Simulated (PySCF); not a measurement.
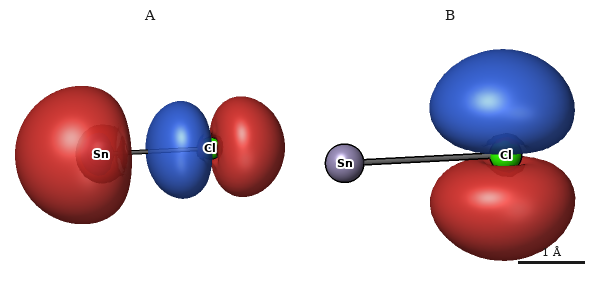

Figure 1: SnCl (charge −1, triplet). Two frontier β-spin orbitals, each drawn at the value that holds 80 % of its norm (red and blue are the two phases), in no order; of a degenerate pair one member is drawn.

Core potentials replace the inner electrons of Sn.

The calculation used PBE0/def2-TZVPPD, non-relativistic Hamiltonian with scalar-relativistic core potentials where named, at a bond length of 2.545 Å (PySCF 2.14.0).

Question: Label each orbital by symmetry, say whether it is occupied, and order them by energy.

Answer: Orbital B: π, occupied in this spin, −3.49 eV; mainly on Cl (100 %).
Orbital A: σ, occupied in this spin, −3.08 eV; shared between the atoms (Sn 50 %, Cl 50 %).
